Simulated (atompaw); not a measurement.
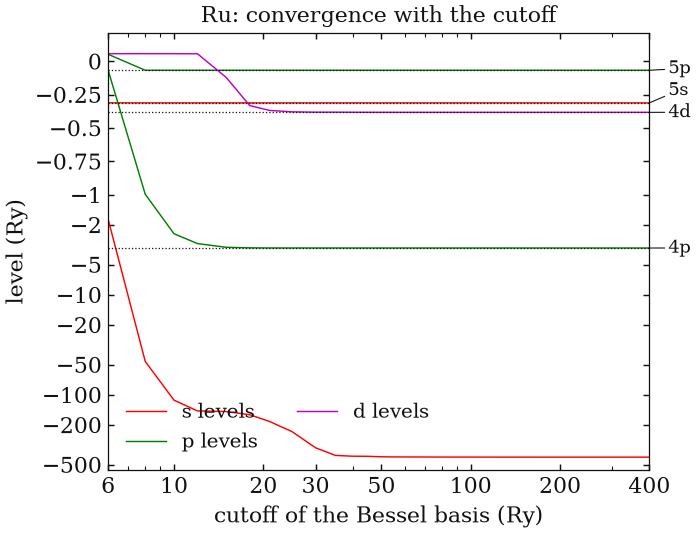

The pseudo-atom Hamiltonian at the reference potential is diagonalised in spherical Bessel functions (20 bohr box) up to the cutoff. Curves: the lowest levels of each channel that holds a bound state. Dotted lines: the all-electron valence levels.

```
Element                 : Ru (Z = 44)
Generator               : atompaw 4.2.0.5
Type                    : PAW
Functional              : PBE
Relativity              : scalar-relativistic
Frozen core             : [Ar] 3d10 4s2
Valence charge          : 14
Reference configuration : 4p6 4d7 5s1 5p0
Partial waves           : 5s (bound): rc 2.95 bohr; 5s channel at 0.1 Ry: rc 2.95 bohr; 4p (bound): rc 1.85 bohr; 5p (bound, empty): rc 2.95 bohr; 4d (bound): rc 1.85 bohr; 4d channel at 0.45 Ry: rc 2.95 bohr
Local potential         : troulliermartins scheme with l = 3 at 0.5 Ry, radius 2.15 bohr
Core correction         : smooth core density matched at 2.80 bohr
Augmentation charge     : besselshape compensation charge, radius 2.55 bohr; PAW radius 2.95 bohr; waves and projectors: custom polynom vanderbiltortho
```

Question: Is there a ghost state?

Answer: Ghost state below the valence levels: s at -5720.1 eV. A ghost is a curve that settles on no dotted line: a bound state with no counterpart among the valence levels. In Ry: s -420.42.

Question: Does the ghost need a high cutoff to show?

Answer: The lowest s curve lies clearly below the lowest valence level of its channel already at the lowest cutoff, 6 Ry, and ends at -420.42 Ry.

Question: Read the all-electron valence levels.

Answer: 5s: -0.31 Ry; 4p: -3.4 Ry; 5p: -0.07 Ry; 4d: -0.38 Ry.

The atompaw run behind this took 5.8 s (wall time) on one thread (processor not recorded).
